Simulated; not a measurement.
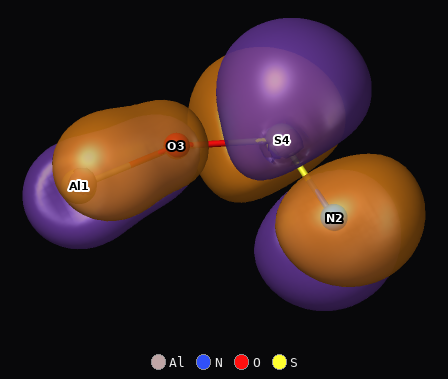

Figure 1: AlNOS (SMILES N#S[O][Al]). The LUMO at ±0.06 Å⁻³ᐟ² (orange and purple are the two phases), seen at a tilt.

Geometry: BLYP-D3(BJ)/def2-SVP.

These are results of isolated molecule in a Gaussian basis; Kohn-Sham density functional theory, functional PBE0, not measurements.

```xyz
4

Al    0.8286   -0.8671   -2.2518
N    -1.0270    1.4400    0.6847
O    -0.0741   -0.7207   -0.7463
S    -0.9133   -0.0401    0.6094
```

Q: Describe this orbital and give its energy.

A: By Hirshfeld shares it lies mainly on S4 (about 45 %) and N2 (about 40 %); it changes sign across the molecular plane (π type); π-antibonding (a node) across N2–S4. Its energy is −2.88 eV.

The run behind this (4 atoms in its input) took 6 s of wall time on one thread of Arm Neoverse V2. The host was shared, and the program was a development build.
